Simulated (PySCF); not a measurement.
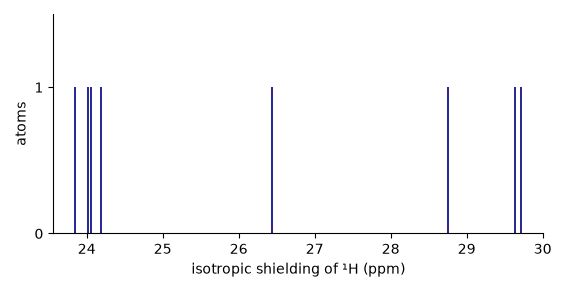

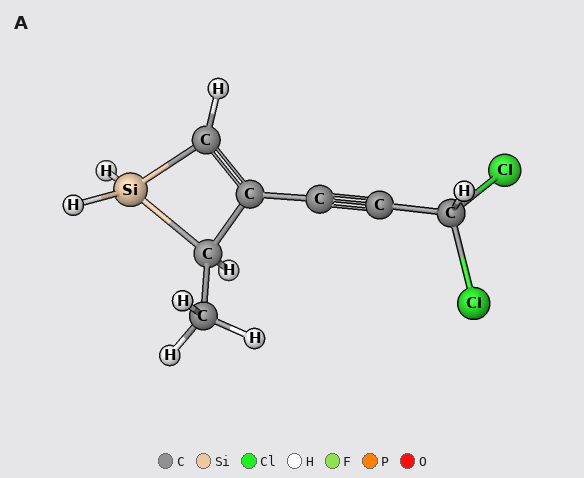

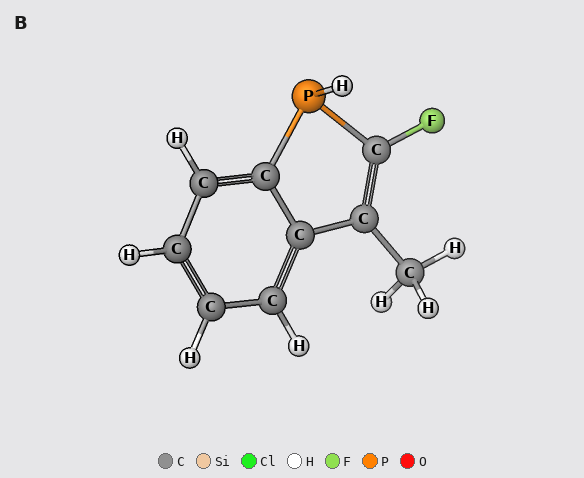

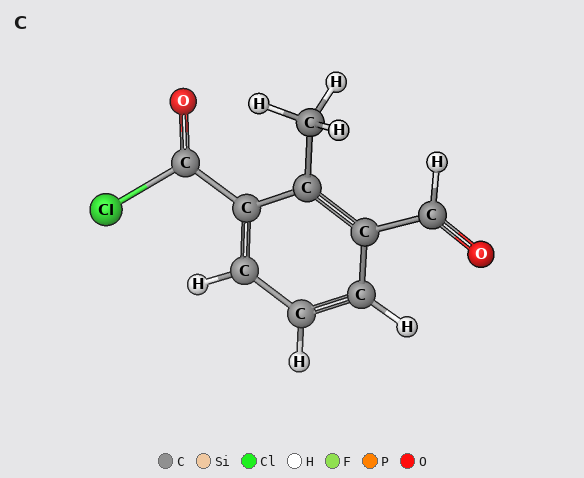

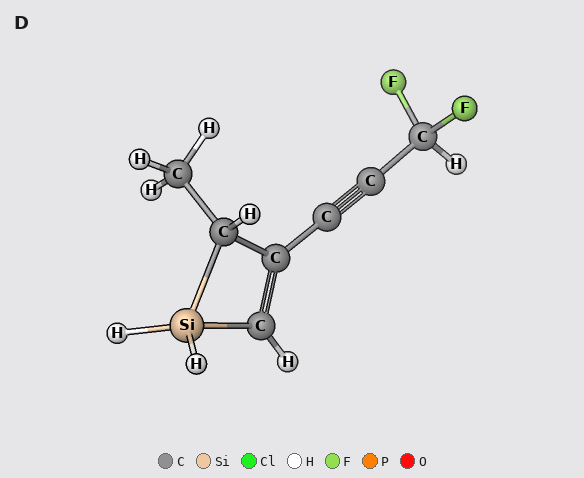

The sticks are computed shieldings of one of the molecules, for one fixed geometry (GFN2-xTB) with near-equal lines merged to their mean. Low shielding means a high chemical shift. Method: GIAO PBE0/pcSseg-1 NMR shielding, non-relativistic, gas phase (PySCF 2.14.0).

Question: Which molecule gives this pattern?

Answer: B, `Cc1c(F)[pH]c2ccccc12`. Its 8 H atoms give lines at 23.85, 24.02, 24.06, 24.19, 26.44, 28.75, 29.63, 29.71 ppm.

The geometry is semi-empirical. Around P, Si such bond lengths and angles can be off by a tenth of an ångström or more and by several degrees, and values that hang on the shape move with them.

Cost: 4 timed runs behind this (PBE0/pcSseg-1 NMR shielding; inputs of 18 to 19 atoms) needed 78 to 98 s of wall time each, on one thread of Arm Neoverse N1. The hosts were shared, so the times are rough.
